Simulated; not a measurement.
# Run report: ThCo₅, geometry relaxation (part 1 of 2)

ThCo₅ (P6/mmm, 6 atoms in the cell), computed with DFT PBEsol, scalar-relativistic, plane waves, PAW, spin-polarised.

It belongs to a series of runs on one base structure; here: volume 14.302 Å³/atom. Figures and captions count atoms from 1; the log counts them from 0 in places.

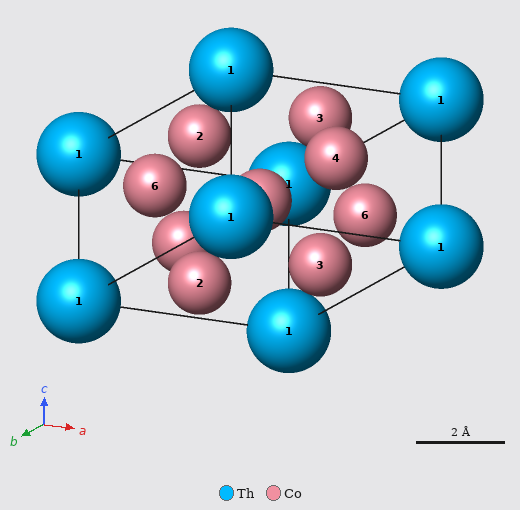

Fig. 1: The structure as given in the input (spheres-only view of the cell of the calculation, seen at an oblique angle; atoms are numbered from 1 in the order of the input). An atom can appear more than once, as a periodic image.

Input:
```yaml
crystal:
  lattice:
    - [4.9717156386, -1.0e-10, 0.0]
    - [-2.4858578192, 4.3056320435, 0.0]
    - [0.0, 0.0, 4.0085866487]
  atoms:
    - { symbol: Th, position: [0.0, 0.0, 0.0] }
    - { symbol: Co, position: [0.3333333333, 0.6666666667, 0.0], spin: 1.49 }
    - { symbol: Co, position: [0.6666666667, 0.3333333333, 0.0], spin: 1.49 }
    - { symbol: Co, position: [0.5, 0.0, 0.5], spin: 1.65 }
    - { symbol: Co, position: [0.5, 0.5, 0.5], spin: 1.65 }
    - { symbol: Co, position: [0.0, 0.5, 0.5], spin: 1.65 }
basis:
  ecutwfc: 420
  ecutrho_ratio: 4
kpoints:
  mp_grid: { grid: [4, 4, 6] }
hamiltonian:
  xc: pbesol
scf:
  occupations: { method: gaussian, width: 0.05 }
output:
  forces: true
  stress: true
  eigenvalues: true
  populations: true
magnetization:
  spin_polarized: true
relax:
  f_tol: 0.04
  max_steps: 40
  cell: { stress_tol: 0.4, fix: [volume] }
```

Machine: 4 threads of Arm Neoverse V2, 24 GiB of memory available, shared host.

Launched with:
```bash
dft run input.yaml --threads 4 --pin off --max-ram 8192MiB --backend cpu --events-out ev --progress --plain --runs-dir out
```

What the program printed:
```
Th: projections on atomic orbitals take those of the free atom [Xe 4f14 5d10] 5f0 6s2 6p6 6d2 7s2, of charge +0.00 (hamiltonian.pseudopotentials.projection_atoms); the dataset's partial waves leave at most 9.8e-5 of an orbital's norm unspanned inside its sphere
Engine: dft, aarch64-unknown-linux-gnu
Pseudopotentials: kind: paw
Pseudopotential: Th, paw, valence charge 12, recommended cutoff 420 eV (normal), Th.paw
Pseudopotential: Co, paw, valence charge 17, recommended cutoff 420 eV (normal), Co.paw
Functional definition: PBEsol
  exchange = pbesol_x
  correlation = pbesol_c
Crystal: 6 atoms, lattice volume = 85.809 Å³
Basis set: ecut = 420 eV, 1675 PW (Γ), exchange–correlation on 72×72×54 points (8 copies of the dense FFT grid, shifted against one another)
Bands: 63, of which v1, the nominal top of the filled ones, is band 49 counted from 1 (48 counted from 0)
Symmetry: 24 space group operations
Space group: P6/mmm (ITA 191), of the structure as read, at distance tolerance 4.4e-5 Å
Magnetic group: BNS 191.233 (UNI 1463), of the structure as read, at distance tolerance 4.4e-5 Å
k-points: 16 of 96
Non-local potential: Th, projectors of the file, l = 0: 3, l = 1: 2, l = 2: 2, l = 3: 3
Non-local potential: Co, projectors of the file, l = 0: 3, l = 1: 2, l = 2: 3, l = 3: 1
PAW form: soft (Blöchl's): semilocal exchange-correlation on the pseudo side does not see the compensation charge
PAW frozen core: Th, regenerated for the run's functional, and the local potential with it (the file was generated under x = pbe(κ = 0.804, μ = 0.2195149727645171), c = pbe(β = 0.06672455060314922))
PAW frozen core: Co, regenerated for the run's functional, and the local potential with it (the file was generated under x = pbe(κ = 0.804, μ = 0.2195149727645171), c = pbe(β = 0.06672455060314922))
PAW one-centre angular grid: Th, 590 points (default); XC on 64 Gauss nodes
PAW one-centre angular grid: Co, 590 points (default); XC on 64 Gauss nodes
Initial density: superposition of atomic densities (chi_scale 0.1, normalization cell, long waves kept (reshape's long-wave potential 0.00 eV rms))
Starting moments: Σ|m| = 7.93 μB on 5 of 6 sites
Initial wavefunctions: pseudopotential atomic-orbital guess
Functional: x = pbesol(κ = 0.804, μ = 0.12345679012345678), c = pbesol(β = 0.046)
SCF iter   1: F=—  HF=-38523.676754 eV  |F-HF|=—  |Δ(HF+E_count)|=         —  Δρ=1.01e-1 (↑7.28e-2 ↓1.01e-1)  dr2=1.62e1  dr2_m=2.28e-1  M=7.300 μB ∫|m|=7.993 μB  β_m=0.30  ethr=3.10e-3  ⟨swp⟩=4.8  Hψ=5841  notcnv=0  defer=1
Mixer restart at iter 1: flushing history
preconditioner: auto → Kerker (q_TF=auto, 2.785 Å⁻¹)  [metal: Δε(μ)=0.015 eV  Ē_g=6.531 eV  σ=0.050 eV  W_gap=0.16  n_scr=26 (ndim 8)  ℏωp=29.7 eV  f_vac=0.000  D(μ)=8.17/eV (n_scr^D=94)]
spin=Collinear: Kerker preconditioning applied to the charge; magnetization (m = ρ↑ − ρ↓) channel mixes plain (no charge-response kernel on spin).
SCF iter   2: F=—  HF=-38517.778049 eV  |F-HF|=—  |Δ(HF+E_count)|=    5.90e0  Δρ=2.65e-2 (↑1.18e-2 ↓2.65e-2)  dr2=5.49e-1  dr2_m=1.92e-1  M=7.151 μB ∫|m|=8.086 μB  β_m=0.32  ethr=3.10e-3  ⟨swp⟩=2.7  Hψ=3937  notcnv=0  defer=197
SCF iter   3: F=—  HF=-38518.949222 eV  |F-HF|=—  |Δ(HF+E_count)|=    1.17e0  Δρ=1.64e-2 (↑1.64e-2 ↓1.05e-2)  dr2=3.81e-1  dr2_m=8.05e-2  M=6.980 μB ∫|m|=8.083 μB  β_m=0.59  ethr=5.66e-4  ⟨swp⟩=2.2  Hψ=2787  notcnv=0  defer=202
SCF iter   4: F=—  HF=-38520.845849 eV  |F-HF|=—  |Δ(HF+E_count)|=    1.90e0  Δρ=2.05e-2 (↑2.00e-2 ↓2.05e-2)  dr2=1.29e0  dr2_m=1.24e-2  M=6.539 μB ∫|m|=7.943 μB  β_m=0.79  ethr=3.92e-4  ⟨swp⟩=2.0  Hψ=3034  notcnv=0  defer=201  recentre
SCF iter   5: F=—  HF=-38521.560219 eV  |F-HF|=—  |Δ(HF+E_count)|=   7.14e-1  Δρ=9.82e-3 (↑9.82e-3 ↓7.93e-3)  dr2=3.24e-1  dr2_m=5.94e-3  M=6.393 μB ∫|m|=7.817 μB  β_m=0.74  ethr=3.92e-4  ⟨swp⟩=2.9  Hψ=3330  notcnv=0  defer=202
SCF iter   6: F=—  HF=-38521.753425 eV  |F-HF|=—  |Δ(HF+E_count)|=   1.93e-1  Δρ=9.98e-3 (↑8.52e-3 ↓9.98e-3)  dr2=1.58e-1  dr2_m=6.35e-3  M=6.260 μB ∫|m|=7.713 μB  β_m=0.59  ethr=3.34e-4  ⟨swp⟩=2.9  Hψ=4121  notcnv=0  defer=208
SCF iter   7: F=—  HF=-38521.726064 eV  |F-HF|=—  |Δ(HF+E_count)|=         —  Δρ=7.22e-3 (↑2.52e-3 ↓7.22e-3)  dr2=3.00e-2  dr2_m=1.07e-2  M=6.272 μB ∫|m|=7.789 μB  β_m=0.59  ethr=1.63e-4  ⟨swp⟩=2.0  Hψ=2819  notcnv=0  defer=208
Mixer restart at iter 7: flushing history
SCF iter   8: F=—  HF=-38521.736459 eV  |F-HF|=—  |Δ(HF+E_count)|=   1.04e-2  Δρ=3.03e-3 (↑3.03e-3 ↓2.93e-3)  dr2=7.66e-3  dr2_m=3.81e-3  M=6.288 μB ∫|m|=7.812 μB  β_m=0.62  ethr=3.09e-5  ⟨swp⟩=2.0  Hψ=3774  notcnv=0  defer=208
SCF iter   9: F=—  HF=-38521.735639 eV  |F-HF|=—  |Δ(HF+E_count)|=   8.20e-4  Δρ=2.99e-3 (↑1.78e-3 ↓2.99e-3)  dr2=1.08e-2  dr2_m=9.31e-4  M=6.294 μB ∫|m|=7.825 μB  β_m=0.60  ethr=7.90e-6  ⟨swp⟩=2.0  Hψ=3801  notcnv=0  defer=209
SCF iter  10: F=—  HF=-38521.735953 eV  |F-HF|=—  |Δ(HF+E_count)|=   3.14e-4  Δρ=6.62e-4 (↑2.57e-4 ↓6.62e-4)  dr2=8.70e-4  dr2_m=4.95e-5  M=6.301 μB ∫|m|=7.841 μB  β_m=0.61  ethr=7.90e-6  ⟨swp⟩=2.0  Hψ=3040  notcnv=0  defer=210
SCF iter  11: F=—  HF=-38521.735978 eV  |F-HF|=—  |Δ(HF+E_count)|=   2.54e-5  Δρ=4.95e-4 (↑4.95e-4 ↓4.02e-4)  dr2=3.08e-4  dr2_m=3.61e-6  M=6.302 μB ∫|m|=7.843 μB  β_m=0.67  ethr=8.97e-7  ⟨swp⟩=2.0  Hψ=2855  notcnv=0  defer=214
SCF iter  12: F=—  HF=-38521.736009 eV  |F-HF|=—  |Δ(HF+E_count)|=   3.07e-5  Δρ=3.11e-4 (↑3.11e-4 ↓3.11e-4)  dr2=1.55e-4  dr2_m=1.91e-6  M=6.301 μB ∫|m|=7.843 μB  β_m=0.83  ethr=3.17e-7  ⟨swp⟩=2.2  Hψ=2852  notcnv=0  defer=215
SCF iter  13: F=—  HF=-38521.735991 eV  |F-HF|=—  |Δ(HF+E_count)|=   1.77e-5  Δρ=1.25e-4 (↑5.16e-5 ↓1.25e-4)  dr2=1.39e-5  dr2_m=3.02e-6  M=6.301 μB ∫|m|=7.843 μB  β_m=0.92  ethr=1.60e-7  ⟨swp⟩=2.0  Hψ=2747  notcnv=0  defer=215
SCF iter  14: F=—  HF=-38521.735990 eV  |F-HF|=—  |Δ(HF+E_count)|=   1.62e-6  Δρ=1.16e-4 (↑5.95e-5 ↓1.16e-4)  dr2=8.95e-6  dr2_m=3.71e-6  M=6.301 μB ∫|m|=7.843 μB  β_m=0.74  ethr=1.44e-8  ⟨swp⟩=2.0  Hψ=2862  notcnv=0  defer=215
SCF iter  15: F=—  HF=-38521.735990 eV  |F-HF|=—  |Δ(HF+E_count)|=   5.68e-8  Δρ=5.39e-5 (↑1.78e-5 ↓5.39e-5)  dr2=1.50e-6  dr2_m=8.31e-7  M=6.301 μB ∫|m|=7.843 μB  β_m=0.87  ethr=9.22e-9  ⟨swp⟩=2.1  Hψ=2499  notcnv=0  defer=215
SCF iter  16: F=—  HF=-38521.735990 eV  |F-HF|=—  |Δ(HF+E_count)|=   1.30e-7  Δρ=8.42e-6 (↑3.35e-6 ↓8.42e-6)  dr2=1.29e-7  dr2_m=6.05e-9  M=6.300 μB ∫|m|=7.843 μB  β_m=0.91  ethr=1.55e-9  ⟨swp⟩=2.0  Hψ=2624  notcnv=0  defer=215
SCF iter  17: F=—  HF=-38521.735990 eV  |F-HF|=—  |Δ(HF+E_count)|=   1.84e-8  Δρ=3.01e-6 (↑2.50e-6 ↓3.01e-6)  dr2=2.92e-8  dr2_m=1.14e-10  M=6.300 μB ∫|m|=7.843 μB  β_m=0.95  ethr=1.33e-10  ⟨swp⟩=2.1  Hψ=2744  notcnv=0  defer=215
SCF iter  18: F=-38521.735990 eV  HF=-38521.735990 eV  |F-HF|=4.28e-8  |Δ(HF+E_count)|=   2.08e-9  Δρ=7.75e-6 (↑5.76e-7 ↓7.75e-6)  dr2=5.06e-8  dr2_m=1.05e-8  M=6.300 μB ∫|m|=7.843 μB  ethr=3.01e-11  ⟨swp⟩=7.8  Hψ=7587  notcnv=0
SCF 1 converged in 18 iterations: F = -38521.735990 eV  dr2 = 5.06e-8
  greatest PAW one-centre occupation: 1.001 electrons in one spin orbital (limit 2), on the Co atom at site 2 (counted from 0), in its partial waves of l = 1
relax step   1: F+E_penalty+E_count = -38521.73599001 eV  Δ(F+E_penalty+E_count) = +0.000e0 eV  max|allowed force component| = 7.710e-17 eV/Å  Δτ_max = 0.0000 Å  P = -8.623 GPa  Ω = 85.809 Å³  fix = [volume]  reactions: volume -8.623 GPa  (18 SCF iters, dr2 threshold 1.00e-7 eV, accepted)
Initial density: handed on by an earlier stage of this run
Starting moments: Σ|m| = 7.93 μB on 5 of 6 sites; this step starts from the density that it was given
Initial wavefunctions: those handed on with the density
iter 1 solved again at ethr=6.44e-8 eV; its pass at ethr=3.10e-3 eV (dr2=6.25e-5 eV) is discarded
SCF iter   1: F=—  HF=-38521.737646 eV  |F-HF|=—  |Δ(HF+E_count)|=         —  Δρ=4.83e-4 (↑3.86e-4 ↓4.83e-4)  dr2=6.59e-5  dr2_m=1.25e-4  M=6.310 μB ∫|m|=7.845 μB  β_m=0.65  ethr=6.44e-8  ⟨swp⟩=3.0  Hψ=9605  notcnv=0
preconditioner: auto → Kerker (q_TF=auto, 2.785 Å⁻¹)  [metal: Δε(μ)=0.012 eV  Ē_g=6.083 eV  σ=0.050 eV  W_gap=0.14  n_scr=26 (ndim 8)  ℏωp=29.7 eV  f_vac=0.000  D(μ)=9.37/eV (n_scr^D=136)]
spin=Collinear: Kerker preconditioning applied to the charge; magnetization (m = ρ↑ − ρ↓) channel mixes plain (no charge-response kernel on spin).
SCF iter   2: F=—  HF=-38521.737664 eV  |F-HF|=—  |Δ(HF+E_count)|=   1.82e-5  Δρ=3.00e-4 (↑1.85e-4 ↓3.00e-4)  dr2=3.55e-5  dr2_m=3.91e-5  M=6.310 μB ∫|m|=7.844 μB  β_m=0.65  ethr=6.44e-8  ⟨swp⟩=2.1  Hψ=2330  notcnv=0
SCF iter   3: F=—  HF=-38521.737682 eV  |F-HF|=—  |Δ(HF+E_count)|=   1.76e-5  Δρ=9.47e-5 (↑9.39e-5 ↓9.47e-5)  dr2=1.14e-5  dr2_m=4.86e-6  M=6.310 μB ∫|m|=7.844 μB  β_m=0.73  ethr=3.66e-8  ⟨swp⟩=2.0  Hψ=2992  notcnv=0
SCF iter   4: F=—  HF=-38521.737680 eV  |F-HF|=—  |Δ(HF+E_count)|=   2.20e-6  Δρ=5.51e-5 (↑5.51e-5 ↓5.44e-5)  dr2=9.85e-6  dr2_m=4.76e-7  M=6.309 μB ∫|m|=7.844 μB  β_m=0.75  ethr=1.18e-8  ⟨swp⟩=2.0  Hψ=3253  notcnv=0
SCF iter   5: F=—  HF=-38521.737678 eV  |F-HF|=—  |Δ(HF+E_count)|=   1.41e-6  Δρ=2.80e-5 (↑2.80e-5 ↓2.27e-5)  dr2=1.11e-6  dr2_m=1.19e-7  M=6.309 μB ∫|m|=7.844 μB  β_m=0.87  ethr=1.02e-8  ⟨swp⟩=2.0  Hψ=2804  notcnv=0
SCF iter   6: F=—  HF=-38521.737678 eV  |F-HF|=—  |Δ(HF+E_count)|=   3.92e-8  Δρ=1.78e-5 (↑1.23e-5 ↓1.78e-5)  dr2=2.93e-7  dr2_m=6.56e-8  M=6.309 μB ∫|m|=7.844 μB  β_m=0.94  ethr=1.14e-9  ⟨swp⟩=2.0  Hψ=3124  notcnv=0
SCF iter   7: F=—  HF=-38521.737678 eV  |F-HF|=—  |Δ(HF+E_count)|=   2.74e-7  Δρ=1.03e-5 (↑8.76e-6 ↓1.03e-5)  dr2=1.74e-7  dr2_m=3.54e-9  M=6.309 μB ∫|m|=7.844 μB  β_m=0.81  ethr=3.02e-10  ⟨swp⟩=2.2  Hψ=3195  notcnv=0
SCF iter   8: F=—  HF=-38521.737679 eV  |F-HF|=—  |Δ(HF+E_count)|=   8.00e-8  Δρ=4.03e-6 (↑4.03e-6 ↓2.90e-6)  dr2=9.39e-9  dr2_m=7.82e-9  M=6.309 μB ∫|m|=7.844 μB  β_m=0.91  ethr=1.79e-10  ⟨swp⟩=2.0  Hψ=3370  notcnv=0
SCF iter   9: F=-38521.737678 eV  HF=-38521.737679 eV  |F-HF|=2.84e-7  |Δ(HF+E_count)|=   2.61e-8  Δρ=1.81e-5 (↑2.57e-6 ↓1.81e-5)  dr2=3.25e-7  dr2_m=5.07e-8  M=6.309 μB ∫|m|=7.844 μB  ethr=9.68e-12  ⟨swp⟩=1.0  Hψ=4947  notcnv=0
SCF 2 converged in 9 iterations: F = -38521.737678 eV  dr2 = 3.25e-7
relax step   2: F+E_penalty+E_count = -38521.73767830 eV  Δ(F+E_penalty+E_count) = -1.688e-3 eV  max|allowed force component| = 3.547e-17 eV/Å  Δτ_max = 0.0000 Å  P = -8.661 GPa  Ω = 85.809 Å³  energy of the carried Pulay correction = +3.159e-6 eV  fix = [volume]  reactions: volume -8.661 GPa  (9 SCF iters, dr2 threshold 6.00e-7 eV, accepted)
iter 1 solved again at ethr=1.52e-7 eV; its pass at ethr=3.10e-3 eV (dr2=1.48e-4 eV) is discarded
SCF iter   1: F=—  HF=-38521.738525 eV  |F-HF|=—  |Δ(HF+E_count)|=         —  Δρ=7.31e-4 (↑5.79e-4 ↓7.31e-4)  dr2=1.69e-4  dr2_m=2.78e-4  M=6.318 μB ∫|m|=7.844 μB  β_m=0.65  ethr=1.52e-7  ⟨swp⟩=3.0  Hψ=9706  notcnv=0
preconditioner: auto → Kerker (q_TF=auto, 2.785 Å⁻¹)  [metal: Δε(μ)=0.012 eV  Ē_g=6.090 eV  σ=0.050 eV  W_gap=0.13  n_scr=26 (ndim 8)  ℏωp=29.7 eV  f_vac=0.000  D(μ)=8.66/eV (n_scr^D=118)]
spin=Collinear: Kerker preconditioning applied to the charge; magnetization (m = ρ↑ − ρ↓) channel mixes plain (no charge-response kernel on spin).
SCF iter   2: F=—  HF=-38521.738569 eV  |F-HF|=—  |Δ(HF+E_count)|=   4.42e-5  Δρ=4.57e-4 (↑2.83e-4 ↓4.57e-4)  dr2=8.79e-5  dr2_m=8.97e-5  M=6.317 μB ∫|m|=7.843 μB  β_m=0.65  ethr=1.52e-7  ⟨swp⟩=2.2  Hψ=2387  notcnv=0
SCF iter   3: F=—  HF=-38521.738608 eV  |F-HF|=—  |Δ(HF+E_count)|=   3.92e-5  Δρ=1.46e-4 (↑1.46e-4 ↓1.36e-4)  dr2=2.60e-5  dr2_m=1.06e-5  M=6.317 μB ∫|m|=7.843 μB  β_m=0.71  ethr=9.06e-8  ⟨swp⟩=2.0  Hψ=2798  notcnv=0
SCF iter   4: F=—  HF=-38521.738603 eV  |F-HF|=—  |Δ(HF+E_count)|=   5.67e-6  Δρ=8.13e-5 (↑6.99e-5 ↓8.13e-5)  dr2=2.06e-5  dr2_m=1.04e-6  M=6.317 μB ∫|m|=7.842 μB  β_m=0.76  ethr=2.68e-8  ⟨swp⟩=2.0  Hψ=3168  notcnv=0
SCF iter   5: F=—  HF=-38521.738600 eV  |F-HF|=—  |Δ(HF+E_count)|=   2.29e-6  Δρ=4.12e-5 (↑4.12e-5 ↓3.11e-5)  dr2=2.48e-6  dr2_m=2.66e-7  M=6.317 μB ∫|m|=7.843 μB  β_m=0.88  ethr=2.13e-8  ⟨swp⟩=2.0  Hψ=2803  notcnv=0
SCF iter   6: F=—  HF=-38521.738600 eV  |F-HF|=—  |Δ(HF+E_count)|=   8.45e-8  Δρ=2.69e-5 (↑1.79e-5 ↓2.69e-5)  dr2=7.41e-7  dr2_m=1.17e-7  M=6.317 μB ∫|m|=7.843 μB  β_m=0.94  ethr=2.56e-9  ⟨swp⟩=2.0  Hψ=2800  notcnv=0
SCF iter   7: F=—  HF=-38521.738601 eV  |F-HF|=—  |Δ(HF+E_count)|=   5.90e-7  Δρ=1.62e-5 (↑1.32e-5 ↓1.62e-5)  dr2=4.15e-7  dr2_m=8.71e-9  M=6.317 μB ∫|m|=7.842 μB  β_m=0.82  ethr=7.64e-10  ⟨swp⟩=2.2  Hψ=3065  notcnv=0
SCF iter   8: F=—  HF=-38521.738601 eV  |F-HF|=—  |Δ(HF+E_count)|=   1.97e-7  Δρ=7.02e-6 (↑7.02e-6 ↓4.97e-6)  dr2=2.30e-8  dr2_m=2.39e-8  M=6.317 μB ∫|m|=7.842 μB  β_m=0.91  ethr=4.28e-10  ⟨swp⟩=2.0  Hψ=3485  notcnv=0
SCF iter   9: F=-38521.738601 eV  HF=-38521.738601 eV  |F-HF|=3.73e-7  |Δ(HF+E_count)|=   4.82e-8  Δρ=2.03e-5 (↑3.71e-6 ↓2.03e-5)  dr2=4.29e-7  dr2_m=5.95e-8  M=6.317 μB ∫|m|=7.842 μB  ethr=2.37e-11  ⟨swp⟩=1.1  Hψ=4951  notcnv=0
SCF 3 converged in 9 iterations: F = -38521.738601 eV  dr2 = 4.29e-7
relax step   3: F+E_penalty+E_count = -38521.73860077 eV  Δ(F+E_penalty+E_count) = -9.225e-4 eV  max|allowed force component| = 1.773e-17 eV/Å  Δτ_max = 0.0000 Å  P = -8.726 GPa  Ω = 85.809 Å³  energy of the carried Pulay correction = +8.115e-6 eV  fix = [volume]  reactions: volume -8.726 GPa  (9 SCF iters, dr2 threshold 6.00e-7 eV, accepted)
Initial wavefunctions: pseudopotential atomic-orbital guess (no wavefunctions were taken with the density)
iter 1 solved again at ethr=2.62e-8 eV; its pass at ethr=3.10e-3 eV (dr2=2.54e-5 eV) is discarded
SCF iter   1: F=—  HF=-38521.738655 eV  |F-HF|=—  |Δ(HF+E_count)|=         —  Δρ=7.90e-5 (↑7.90e-5 ↓6.70e-5)  dr2=6.38e-7  dr2_m=4.21e-8  M=6.317 μB ∫|m|=7.843 μB  β_m=0.65  ethr=2.62e-8  ⟨swp⟩=4.4  Hψ=12769  notcnv=0
preconditioner: auto → Kerker (q_TF=auto, 2.785 Å⁻¹)  [metal: Δε(μ)=0.013 eV  Ē_g=6.087 eV  σ=0.050 eV  W_gap=0.15  n_scr=26 (ndim 8)  ℏωp=29.7 eV  f_vac=0.000  D(μ)=8.61/eV (n_scr^D=118)]
spin=Collinear: Kerker preconditioning applied to the charge; magnetization (m = ρ↑ − ρ↓) channel mixes plain (no charge-response kernel on spin).
SCF iter   2: F=—  HF=-38521.738673 eV  |F-HF|=—  |Δ(HF+E_count)|=   1.82e-5  Δρ=2.87e-5 (↑2.87e-5 ↓2.41e-5)  dr2=9.14e-8  dr2_m=9.84e-9  M=6.317 μB ∫|m|=7.843 μB  β_m=0.65  ethr=6.58e-10  ⟨swp⟩=1.7  Hψ=2303  notcnv=0
SCF iter   3: F=—  HF=-38521.738676 eV  |F-HF|=—  |Δ(HF+E_count)|=   3.17e-6  Δρ=3.85e-6 (↑2.70e-6 ↓3.85e-6)  dr2=8.77e-9  dr2_m=3.23e-9  M=6.317 μB ∫|m|=7.843 μB  β_m=0.82  ethr=9.42e-11  ⟨swp⟩=2.1  Hψ=2639  notcnv=0
SCF iter   4: F=—  HF=-38521.738676 eV  |F-HF|=—  |Δ(HF+E_count)|=   1.22e-8  Δρ=2.22e-6 (↑1.59e-6 ↓2.22e-6)  dr2=1.40e-9  dr2_m=1.96e-9  M=6.317 μB ∫|m|=7.843 μB  β_m=0.91  ethr=9.04e-12  ⟨swp⟩=2.0  Hψ=3550  notcnv=0
SCF iter   5: F=—  HF=-38521.738676 eV  |F-HF|=—  |Δ(HF+E_count)|=   2.90e-9  Δρ=1.37e-6 (↑8.56e-7 ↓1.37e-6)  dr2=3.57e-9  dr2_m=1.46e-10  M=6.317 μB ∫|m|=7.843 μB  β_m=0.96  ethr=1.44e-12  ⟨swp⟩=2.0  Hψ=3555  notcnv=0
SCF iter   6: F=—  HF=-38521.738676 eV  |F-HF|=—  |Δ(HF+E_count)|=  2.47e-10  Δρ=7.97e-7 (↑4.01e-7 ↓7.97e-7)  dr2=8.15e-10  dr2_m=6.59e-11  M=6.317 μB ∫|m|=7.843 μB  β_m=0.98  ethr=1.44e-12  ⟨swp⟩=2.0  Hψ=2802  notcnv=0
SCF iter   7: F=-38521.738676 eV  HF=-38521.738676 eV  |F-HF|=1.01e-9  |Δ(HF+E_count)|=  3.42e-10  Δρ=7.35e-7 (↑6.01e-7 ↓7.35e-7)  dr2=1.06e-9  dr2_m=9.50e-12  M=6.317 μB ∫|m|=7.843 μB  ethr=1.00e-12  ⟨swp⟩=2.0  Hψ=5603  notcnv=0
SCF 4 converged in 7 iterations: F = -38521.738676 eV  dr2 = 1.06e-9
relax step   4: F+E_penalty+E_count = -38521.73867648 eV  Δ(F+E_penalty+E_count) = -7.570e-5 eV  max|allowed force component| = 4.780e-17 eV/Å  Δτ_max = 0.0000 Å  P = -8.725 GPa  Ω = 85.809 Å³  fix = [volume]  reactions: volume -8.725 GPa  stress off target by 3.60e-2 GPa on what of the cell is left free  SCF on the basis re-selected at this cell (its energy is not comparable with the rows above)  (7 SCF iters)
```
